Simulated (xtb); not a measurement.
# Run report: CH4FNOSi, frequency calculation

- system: CH4FNOSi
- method: GFN1-xTB (xtb 6.7.1)

The geometry was optimised with GFN1-xTB.

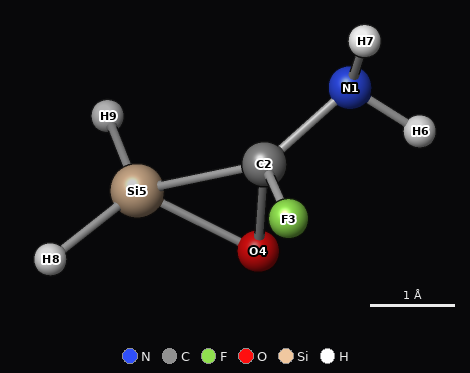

Fig. 1: The structure as given in the input (ball-and-stick view, seen at a tilt; atoms are numbered from 1 in the order of the input).

**The input (input.xyz)**
```
9

N     -0.44445300     0.85178700     1.16978400
C      0.01333700     0.43415900    -0.10243200
F     -0.04960300     1.48160400    -0.98450500
O     -0.90372400    -0.66733300    -0.62126700
Si     0.62980400    -1.22634400    -0.57559800
H     -1.43848800     1.04155300     1.10068500
H      0.03832200     1.70884300     1.41371500
H      1.24819000    -1.43403800    -1.85812100
H      0.90660600    -2.19024000     0.45773900
```

**File xtb.inp**
```
$hess
   step=0.002
$end
```

Launched with:
```bash
xtb input.xyz --input xtb.inp --hess --uhf 0 --gfn 1 | tee xtb.out
```

**The program's output**
```
* xtb version 6.7.1
   ID    Z sym.   atoms
    1    7 N      1
    2    6 C      2
    3    9 F      3
    4    8 O      4
    5   14 Si     5
    6    1 H      6-9

           -------------------------------------------------
          |                Calculation Setup                |
           -------------------------------------------------

          program call               : xtb input.xyz --input xtb.inp --hess --uhf 0 --gfn 1
          coordinate file            : input.xyz
          omp threads                :                     1

           -------------------------------------------------
          |                 G F N 1 - x T B                 |
           -------------------------------------------------

      * Hamiltonian:
        H0-scaling (s, p, d)           1.850000    2.250000    2.000000
        zeta-weighting                 0.000000
      * Dispersion:
        s8                             2.400000
        a1                             0.630000
        a2                             5.000000
        s9                             0.000000
      * Repulsion:
        kExp                           1.500000
        rExp                           1.000000
      * Coulomb:
        alpha                          2.000000
        third order                    atomic
        anisotropic                    false
      * Halogen bond correction:
        rad-scale                      1.300000
        damping                        0.440000

          ...................................................
          :                      SETUP                      :
          :.................................................:
          :  # basis functions                  34          :
          :  # atomic orbitals                  33          :
          :  # shells                           19          :
          :  # electrons                        30          :
          :  # halogen bonds                     0          :
          :  max. iterations                   250          :
          :  Hamiltonian                  GFN1-xTB          :
          :  restarted?                      false          :
          :  GBSA solvation                  false          :
          :  PC potential                    false          :
          :  electronic temp.          300.0000000     K    :
          :  accuracy                    1.0000000          :
          :  -> integral cutoff          0.2500000E+02      :
          :  -> integral neglect         0.1000000E-07      :
          :  -> SCF convergence          0.1000000E-05 Eh   :
          :  -> wf. convergence          0.2000000E-04 e    :
          :  Broyden damping             0.4000000          :
          :  net charge                          0          :
          :  unpaired electrons                  0          :
          ...................................................

 iter      E             dE          RMSdq      gap      omega  full diag
   1    -19.2403682 -0.192404E+02  0.687E+00    4.80       0.0  T
   2    -19.3047886 -0.644204E-01  0.410E+00    5.20       1.0  T
   3    -19.3028276  0.196095E-02  0.150E+00    4.90       1.0  T
   4    -19.3093463 -0.651865E-02  0.242E-01    5.21       1.0  T
   5    -19.3098534 -0.507102E-03  0.107E-01    5.08       1.0  T
   6    -19.3099361 -0.827422E-04  0.144E-02    5.10       2.3  T
   7    -19.3099372 -0.115156E-05  0.725E-03    5.10       4.6  T
   8    -19.3099378 -0.579238E-06  0.153E-03    5.10      21.8  T
   9    -19.3099379 -0.280286E-07  0.429E-04    5.10      77.7  T
  10    -19.3099379 -0.217765E-08  0.240E-05    5.10    1390.7  T
  11    -19.3099379 -0.120437E-11  0.805E-06    5.10    4142.2  T

   *** convergence criteria satisfied after 11 iterations ***

         #    Occupation            Energy/Eh            Energy/eV
      -------------------------------------------------------------
         1        2.0000           -0.8387783             -22.8243
       ...           ...                  ...                  ...
         9        2.0000           -0.5401834             -14.6991
        10        2.0000           -0.5210341             -14.1781
        11        2.0000           -0.5187344             -14.1155
        12        2.0000           -0.5093242             -13.8594
        13        2.0000           -0.4788323             -13.0297
        14        2.0000           -0.4412160             -12.0061
        15        2.0000           -0.4159810             -11.3194 (HOMO)
        16                         -0.2284874              -6.2175 (LUMO)
        17                         -0.1793285              -4.8798
        18                         -0.1498201              -4.0768
        19                         -0.1357536              -3.6940
        20                         -0.1096855              -2.9847
       ...                                ...                  ...
        33                          1.5082571              41.0418
      -------------------------------------------------------------
                  HL-Gap            0.1874936 Eh            5.1020 eV
             Fermi-level           -0.3222342 Eh           -8.7684 eV

 SCC (total)                   0 d,  0 h,  0 min,  0.016 sec
 SCC setup                      ...        0 min,  0.000 sec (  1.264%)
 Dispersion                     ...        0 min,  0.000 sec (  0.361%)
 classical contributions        ...        0 min,  0.000 sec (  0.141%)
 integral evaluation            ...        0 min,  0.004 sec ( 24.623%)
 iterations                     ...        0 min,  0.004 sec ( 28.391%)
 molecular gradient             ...        0 min,  0.007 sec ( 43.709%)
 printout                       ...        0 min,  0.000 sec (  1.418%)

         :::::::::::::::::::::::::::::::::::::::::::::::::::::
         ::                     SUMMARY                     ::
         :::::::::::::::::::::::::::::::::::::::::::::::::::::
         :: total energy             -19.198228622531 Eh    ::
         :: gradient norm              0.000073600820 Eh/a0 ::
         :: HOMO-LUMO gap              5.101960106763 eV    ::
         ::.................................................::
         :: SCC energy               -19.309937857433 Eh    ::
         :: -> electrostatic           0.073761009705 Eh    ::
         :: repulsion energy           0.114188419286 Eh    ::
         :: dispersion energy         -0.002479184384 Eh    ::
         :: halogen bond corr.         0.000000000000 Eh    ::
         :: add. restraining           0.000000000000 Eh    ::
         :: total charge               0.000000000000 e     ::
         :::::::::::::::::::::::::::::::::::::::::::::::::::::

           -------------------------------------------------
          |                Numerical Hessian                |
           -------------------------------------------------
step length          :   0.00200
SCC accuracy         :   0.30000
Hessian scale factor :   1.00000
frozen atoms in %    :   0.00000    0
RMS gradient         :   0.00007
estimated CPU  time      0.01 min

writing file <hessian>.

 projected vibrational frequencies (cm⁻¹)
eigval :       -0.00    -0.00    -0.00    -0.00     0.00     0.00
eigval :      116.49   197.10   361.42   380.33   437.66   470.51
eigval :      490.74   584.60   640.60   695.10   840.32   924.03
eigval :      966.58  1023.46  1167.02  1266.90  1528.43  2272.76
eigval :     2280.13  3422.84  3504.18
           -------------------------------------------------
          |                Property Printout                |
           -------------------------------------------------

    * Orbital Energies and Occupations

         #    Occupation            Energy/Eh            Energy/eV
      -------------------------------------------------------------
         1        2.0000           -0.8387784             -22.8243
       ...           ...                  ...                  ...
         3        2.0000           -0.7656229             -20.8337
         4        2.0000           -0.6421942             -17.4750
         5        2.0000           -0.6283820             -17.0991
         6        2.0000           -0.5904236             -16.0662
         7        2.0000           -0.5803861             -15.7931
         8        2.0000           -0.5575913             -15.1728
         9        2.0000           -0.5401835             -14.6991
        10        2.0000           -0.5210342             -14.1781
        11        2.0000           -0.5187346             -14.1155
        12        2.0000           -0.5093243             -13.8594
        13        2.0000           -0.4788323             -13.0297
        14        2.0000           -0.4412160             -12.0061
        15        2.0000           -0.4159810             -11.3194 (HOMO)
        16                         -0.2284873              -6.2175 (LUMO)
        17                         -0.1793284              -4.8798
        18                         -0.1498200              -4.0768
        19                         -0.1357535              -3.6940
        20                         -0.1096854              -2.9847
        21                         -0.0736412              -2.0039
        22                         -0.0559286              -1.5219
        23                         -0.0524113              -1.4262
        24                         -0.0142922              -0.3889
        25                         -0.0031325              -0.0852
        26                          0.0520831               1.4173
       ...                                ...                  ...
        33                          1.5082572              41.0418
      -------------------------------------------------------------
                  HL-Gap            0.1874937 Eh            5.1020 eV
             Fermi-level           -0.3222341 Eh           -8.7684 eV

  Mulliken/CM5 charges         n(s)   n(p)   n(d)
     1N    -0.47952 -0.91446   1.455  4.024  0.000
     2C     0.44437  0.56843   1.048  2.508  0.000
     3F    -0.29364 -0.30791   1.834  5.459  0.000
     4O    -0.43917 -0.46639   1.693  4.747  0.000
     5Si    0.40180  0.18584   1.218  1.642  0.739
     6H     0.22449  0.41699   0.776  0.000  0.000
     7H     0.20739  0.39736   0.793  0.000  0.000
     8H    -0.03013  0.06280   1.030  0.000  0.000
     9H    -0.03560  0.05735   1.036  0.000  0.000

Wiberg/Mayer (AO) data.
largest (>0.10) Wiberg bond orders for each atom

 ---------------------------------------------------------------------------
     #   Z sym  total        # sym  WBO       # sym  WBO       # sym  WBO
 ---------------------------------------------------------------------------
     1   7 N    3.014 --     2 C    1.028     7 H    0.941     6 H    0.931
     2   6 C    3.657 --     1 N    1.028     5 Si   0.914     3 F    0.878
                             4 O    0.778
     3   9 F    1.025 --     2 C    0.878
     4   8 O    2.274 --     5 Si   1.410     2 C    0.778
     5  14 Si   4.293 --     4 O    1.410     8 H    0.925     9 H    0.925
                             2 C    0.914
     6   1 H    0.962 --     1 N    0.931
     7   1 H    0.970 --     1 N    0.941
     8   1 H    0.995 --     5 Si   0.925
     9   1 H    0.995 --     5 Si   0.925
 ---------------------------------------------------------------------------

Topologies differ in total number of bonds
Writing topology from bond orders to xtbtopo.mol

 dipole moment from electron density (au)
     X       Y       Z
   0.8001  -0.1392   0.3650  total (Debye):    2.263

           -------------------------------------------------
          |               Frequency Printout                |
           -------------------------------------------------
 projected vibrational frequencies (cm⁻¹)
eigval :       -0.00    -0.00    -0.00    -0.00     0.00     0.00
eigval :      116.49   197.10   361.42   380.33   437.66   470.51
eigval :      490.74   584.60   640.60   695.10   840.32   924.03
eigval :      966.58  1023.46  1167.02  1266.90  1528.43  2272.76
eigval :     2280.13  3422.84  3504.18
Molecule has no symmetry elements
It seems to be the C1 point group
 reduced masses (amu)
   1: 13.13   2: 17.30   3: 17.79   4: 17.34   5: 21.55   6: 21.59   7: 14.77   8:  2.12
   9: 17.00  10:  9.54  11: 13.21  12:  8.31  13: 12.25  14:  5.34  15: 15.19  16:  7.33
  17:  1.84  18:  7.07  19: 16.58  20: 12.88  21:  5.96  22: 11.79  23:  2.13  24:  1.83
  25:  1.95  26:  1.53  27:  2.09
 IR intensities (km·mol⁻¹)
   1:  1.55   2:  0.28   3:  0.26   4:  0.85   5:  0.82   6:  0.57   7: 10.42   8: 78.14
   9: 54.30  10: 11.40  11: 29.48  12: 37.65  13: 37.21  14:138.51  15: 76.52  16:427.52
  17:152.03  18:139.39  19:236.42  20:354.16  21:118.80  22: 68.98  23: 84.12  24:195.28
  25:230.11  26:  8.70  27:  1.22
 Raman intensities (Ä⁴*amu⁻¹)
   1:  0.00   2:  0.00   3:  0.00   4:  0.00   5:  0.00   6:  0.00   7:  0.00   8:  0.00
   9:  0.00  10:  0.00  11:  0.00  12:  0.00  13:  0.00  14:  0.00  15:  0.00  16:  0.00
  17:  0.00  18:  0.00  19:  0.00  20:  0.00  21:  0.00  22:  0.00  23:  0.00  24:  0.00
  25:  0.00  26:  0.00  27:  0.00
 output can be read by thermo (or use thermo option).
 writing <g98.out> molden fake output.
 recommended (thermochemical) frequency scaling factor: 1.0
           -------------------------------------------------
          |             Thermodynamic Functions             |
           -------------------------------------------------

c1  symmetry found (for desy threshold:  0.10E+00) used in thermo

          ...................................................
          :                      SETUP                      :
          :.................................................:
          :  # frequencies                          21      :
          :  # imaginary freq.                       0      :
          :  linear?                             false      :
          :  only rotor calc.                    false      :
          :  symmetry                               c1      :
          :  rotational number                       1      :
          :  scaling factor                  1.0000000      :
          :  rotor cutoff                   50.0000000 cm⁻¹ :
          :  imag. cutoff                  -20.0000000 cm⁻¹ :
          :.................................................:

    mode    ω/cm⁻¹     T·S(HO)/kcal·mol⁻¹    T·S(FR)/kcal·mol⁻¹   T·S(vib)
   ------------------------------------------------------------------------
       1    116.49    -0.94148 ( 96.72%)    -0.80566 (  3.28%)    -0.93703
       2    197.10    -0.64400 ( 99.59%)    -0.65000 (  0.41%)    -0.64402
   ------------------------------------------------------------------------

   temp. (K)  partition function   enthalpy   heat capacity  entropy
                                   cal/mol     cal/K/mol   cal/K/mol   J/K/mol
 298.15  VIB   9.30                 2102.383     15.924     11.469
         ROT  0.104E+06              888.752      2.981     25.935
         INT  0.966E+06             2991.136     18.905     37.404
         TR   0.870E+27             1481.254      4.968     39.488
         TOT                        4472.3897    23.8731    76.8918   321.7152

       T/K    H(0)-H(T)+PV         H(T)/Eh          T*S/Eh         G(T)/Eh
   ------------------------------------------------------------------------
    298.15    0.712721E-02    0.608264E-01    0.365338E-01    0.242926E-01
   ------------------------------------------------------------------------

         :::::::::::::::::::::::::::::::::::::::::::::::::::::
         ::                  THERMODYNAMIC                  ::
         :::::::::::::::::::::::::::::::::::::::::::::::::::::
         :: total free energy         -19.173936004768 Eh   ::
         ::.................................................::
         :: total energy              -19.198228622532 Eh   ::
         :: zero point energy           0.053699176598 Eh   ::
         :: G(RRHO) w/o ZPVE           -0.029406558835 Eh   ::
         :: G(RRHO) contrib.            0.024292617763 Eh   ::
         :::::::::::::::::::::::::::::::::::::::::::::::::::::

           -------------------------------------------------
          | TOTAL ENERGY              -19.198228622532 Eh   |
          | TOTAL ENTHALPY            -19.137402239298 Eh   |
          | TOTAL FREE ENERGY         -19.173936004768 Eh   |
          | GRADIENT NORM               0.000073695625 Eh/α |
          | HOMO-LUMO GAP               5.101962431593 eV   |
           -------------------------------------------------

------------------------------------------------------------------------
------------------------------------------------------------------------
 total:
 *  cpu-time:     0 d,  0 h,  0 min,  0.628 sec
 * ratio c/w:     0.990 speedup
 SCF:
 *  cpu-time:     0 d,  0 h,  0 min,  0.015 sec
 * ratio c/w:     0.985 speedup
 analytical hessian:
 *  cpu-time:     0 d,  0 h,  0 min,  0.599 sec
 * ratio c/w:     0.991 speedup
```

**File vibspectrum**
```
$vibrational spectrum
#  mode     symmetry     wave number   IR intensity    selection rules
#                         cm**(-1)      (km*mol⁻¹)        IR
     1                      -0.00         0.00000          -
     2                      -0.00         0.00000          -
     3                      -0.00         0.00000          -
     4                      -0.00         0.00000          -
     5                       0.00         0.00000          -
     6                       0.00         0.00000          -
     7        a            116.49        10.42145         YES
     8        a            197.10        78.13622         YES
     9        a            361.42        54.30099         YES
    10        a            380.33        11.39943         YES
    11        a            437.66        29.47568         YES
    12        a            470.51        37.64668         YES
    13        a            490.74        37.20561         YES
    14        a            584.60       138.50982         YES
    15        a            640.60        76.52297         YES
    16        a            695.10       427.51514         YES
    17        a            840.32       152.03001         YES
    18        a            924.03       139.38984         YES
    19        a            966.58       236.42269         YES
    20        a           1023.46       354.15829         YES
    21        a           1167.02       118.80304         YES
    22        a           1266.90        68.97568         YES
    23        a           1528.43        84.11780         YES
    24        a           2272.76       195.27694         YES
    25        a           2280.13       230.10611         YES
    26        a           3422.84         8.69736         YES
    27        a           3504.18         1.22270         YES
$end
```

**Standard error**
```
normal termination of xtb
```

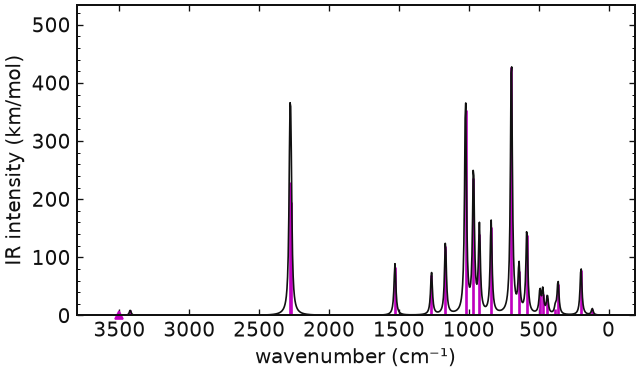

Fig. 2: Harmonic infrared spectrum, unscaled: sticks (degenerate modes added up, dark ones marked on the axis) with a Lorentzian envelope of 16 cm⁻¹ full width, scaled to the tallest stick. 21 modes from 116 to 3504 cm⁻¹, none imaginary. The strongest line is at 695 cm⁻¹ (428 km/mol).

**Key numbers**

```tsv
quantity	value
outcome	converged
electrons treated	30
total energy	−19.198229 hartree
dispersion energy	−0.002479 hartree
basis functions	34
HOMO	−11.32 eV
LUMO	−6.22 eV
zero-point energy	0.053699 hartree
dipole moment	2.26 D
wavenumbers, lowest and highest	116 and 3504 cm⁻¹
hardware	1 thread of Intel Xeon @ 2.70GHz, 189 GiB of memory available, shared host
wall time	0.68 s
peak memory	0.071 GiB
```

**Remarks**

Settings chosen away from the usual ones: method = gfn1-xtb; task = frequencies; x = {"hess_step": 0.002}; geo = {"prev": "A"}.
